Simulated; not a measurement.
# The band structure of MoSe₂

Two layers of MoSe₂, a = 3.280 Å in the plane. The plot shows bands taken from a PBE calculation by the program (a plane-wave cutoff of 420 eV and 6 × 6 × 1 k-points). Dots are the computed points. Zero is the top of the valence band.

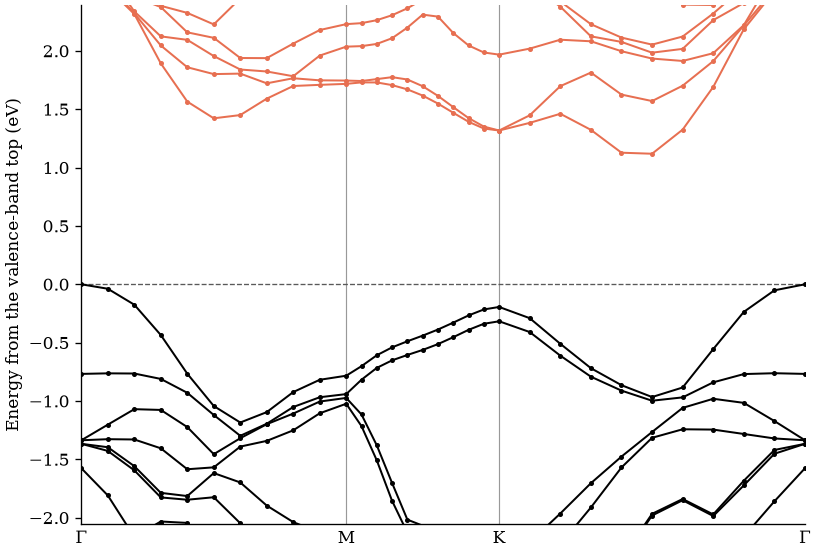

## Questions

1. Where on the path does the valence band peak?
2. Where is the bottom of the conduction band?
3. Is the gap on this path direct, and how large is it?

## Answers

1. At Γ.
2. Between Γ and K (about 50 % of the way from Γ).
3. Indirect, 1.12 eV; the smallest vertical gap is 1.51 eV.

PBE as a rule gives too small a gap, so the measured one is probably larger. The run leaves out spin–orbit coupling, which splits some of these bands by up to a few tenths of an eV.

Run time: 8.4 s on 4 threads of Arm Neoverse V1, shared host (SCF and bands, PBE, MoSe2, 6 atoms, k-mesh 6×6×1, cutoff 420 eV).
